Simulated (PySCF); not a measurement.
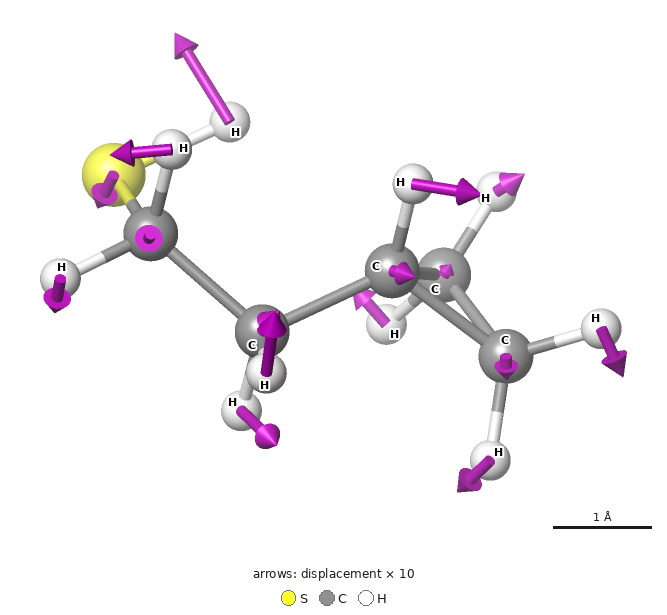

This is a relaxation of C5H10S. The starting structure is drawn; purple arrows show the displacements, 10 times their true length. The two geometries are superimposed by the best rigid fit.

A ball-and-stick model, seen from a free direction.

The start comes from GFN2-xTB.

The calculation used PBE0-D3(BJ)/def2-SVP geometry optimisation, gas phase in PySCF 2.14.0, density-fitted response routines. 

Which element moves most?

Hydrogen: up to 0.11 Å, against 0.05 Å for sulfur.

What did the optimiser do to the structure, and how much energy did it gain?

An H atom moves most after the best rigid fit: 0.11 Å. Largest moves by element: H 0.11 Å, S 0.05 Å, C 0.04 Å. Among the contacts that change: H–S 1.329 → 1.349 Å, C–H 1.080 → 1.093 Å, C–H 1.092 → 1.103 Å, C–S 1.828 → 1.821 Å. Bond angles that change, for instance: H–C–H 109.0° → 106.6°, S–C–C 113.2° → 115.5°. Over 5 geometry steps the energy falls by 0.050 eV. Largest force component: 0.57 eV/Å at the start, 0.015 eV/Å at the end. The run took of the order of 50 core-seconds on a shared host.
